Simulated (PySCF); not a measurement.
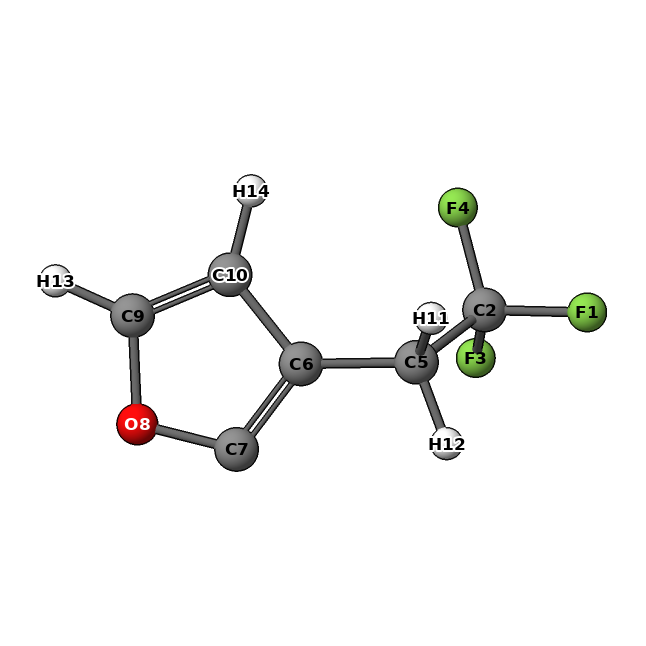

The questions are on Mulliken spin populations. Charge 0, doublet. The geometry was computed by an optimisation with PBE0-D3(BJ)/def2-SVP. No frequency run is at hand to confirm it as a minimum. Method: UKS B3LYP, IGLO-III on C F O, pcH-1 on H, non-relativistic (PySCF 2.14.0).

List the Mulliken spin populations.

```
atom  value (e)
  F1       0.00
  C2       0.00
  F3       0.00
  F4       0.00
  C5       0.01
  C6      −0.04
  C7       0.98
  O8      −0.01
  C9       0.00
 C10       0.05
 H11       0.00
 H12       0.00
 H13       0.01
 H14       0.01
```

Mulliken values depend strongly on the basis set.

The PySCF run behind this (14 atoms in its input) needed 2.7 min of wall time on one thread (processor not recorded).
